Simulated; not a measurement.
# C₄H₁₁Al (SMILES C[C](C)(C)[AlH2]): what the fields show

Input file:

```
crystal:
  periodic: [false, false, false]
  atoms:
    - {symbol: C, position_ang: [-0.534258, 0.580749, -1.295787]}
    - {symbol: C, position_ang: [-0.011434, -0.029821, 0.005710]}
    - {symbol: C, position_ang: [1.451493, 0.380538, 0.188578]}
    - {symbol: C, position_ang: [-0.108879, -1.550257, -0.067588]}
    - {symbol: Al, position_ang: [-1.048991, 0.718304, 1.515852]}
    - {symbol: H, position_ang: [-0.485121, 1.674212, -1.289031]}
    - {symbol: H, position_ang: [0.067229, 0.235272, -2.149077]}
    - {symbol: H, position_ang: [-1.571019, 0.294528, -1.502670]}
    - {symbol: H, position_ang: [1.896677, -0.053690, 1.090342]}
    - {symbol: H, position_ang: [1.572873, 1.466965, 0.246045]}
    - {symbol: H, position_ang: [2.055213, 0.032835, -0.662243]}
    - {symbol: H, position_ang: [-1.138544, -1.890514, -0.212641]}
    - {symbol: H, position_ang: [0.267031, -2.031458, 0.840230]}
    - {symbol: H, position_ang: [0.483230, -1.935662, -0.909870]}
    - {symbol: H, position_ang: [-1.070885, 2.298427, 1.714938]}
    - {symbol: H, position_ang: [-1.847617, -0.213027, 2.531515]}
basis:
  gaussian: {orbitals: def2-TZVPP}
hamiltonian: {xc: pbe0, dispersion: d4}
output: {orbitals: {seedname: orbitals}}
```

Command:

```sh
dft run in.yaml --threads 4 --pin off --events-out ev --progress --plain --max-ram 10444MiB
```

Geometry: PBE0-D4/def2-TZVP.

All numbers below come from RKS PBE0-D4/def2-TZVPP.

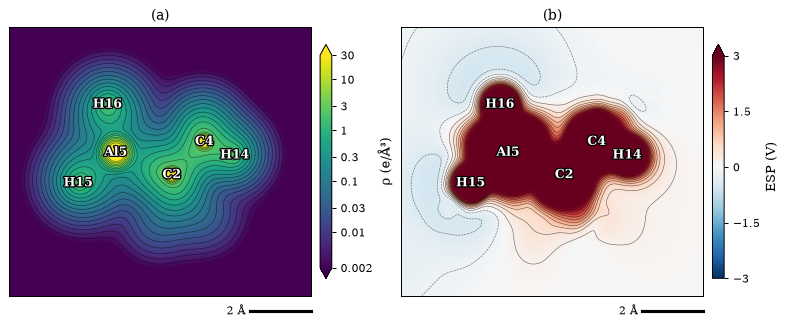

Figure 1. (a) total electron density; (b) electrostatic potential on the plane of atoms C2, C4 and H14.

**What does the map show?**

The section cuts through C, Al and H sites.
C–C (1.53 Å): the density is about 1.6 e/Å³ at the midpoint.
C–Al (1.98 Å): ρ is about 0.72 e/Å³ halfway.
C–H (1.10 Å): ρ at the midpoint is about 1.9 e/Å³.
Al–H (1.59 Å): ρ at the midpoint is about 0.55 e/Å³.
In this plane, outside the dense part of the molecule, the potential is most negative (−0.6 V) near H15.

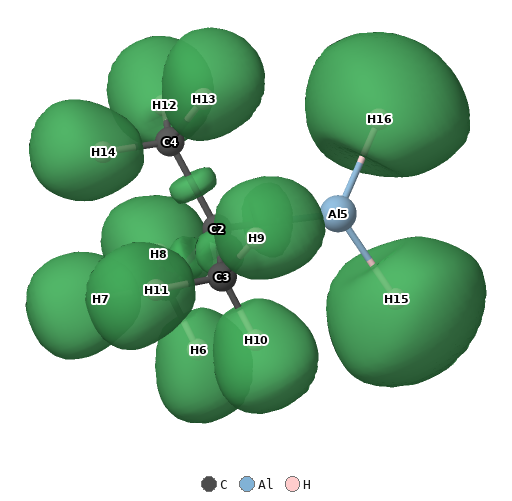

Figure 2. Isosurface of the electron localisation function at 0.85 (green), seen at a tilt. Core shells and regions of very low density are left out.

**Describe the localisation domains.**

At this value the surface marks out one region between bonded Al–C atoms (shared pairs), three regions between bonded C–C atoms (shared pairs) and eleven regions around hydrogen nuclei. Profiles from the grid: C–C (1.53 Å): the ELF peaks at about 0.95 between the atoms; a shared electron pair. C–Al (1.98 Å): the ELF peaks at about 0.95 between the atoms: a shared but strongly polarised pair.

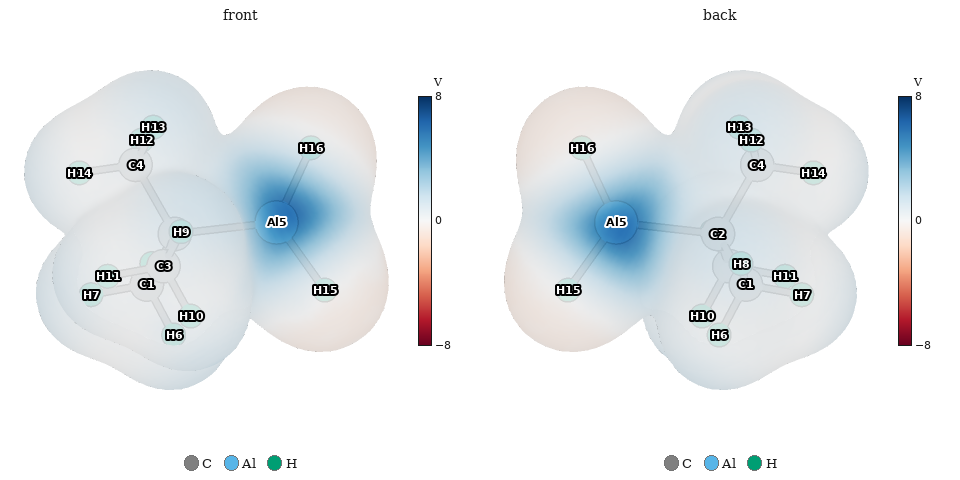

Figure 3. The electrostatic potential painted on the density surface at 0.004 e/bohr³, seen from the front and from behind; red is negative and blue positive.

**Describe the electrostatic potential map.**

The most negative region (about −0.5 V, or −12 kcal/mol for a unit charge) lies over H15 and H16, the most positive (about +6.0 V, or +138 kcal/mol for a unit charge) over Al5.

A run of the PBE0-D4/def2-TZVPP single point behind this (16 atoms in its input) took 4.4 s (wall time) on 4 threads of Arm Neoverse V1. The host was shared, and the program was a development build.
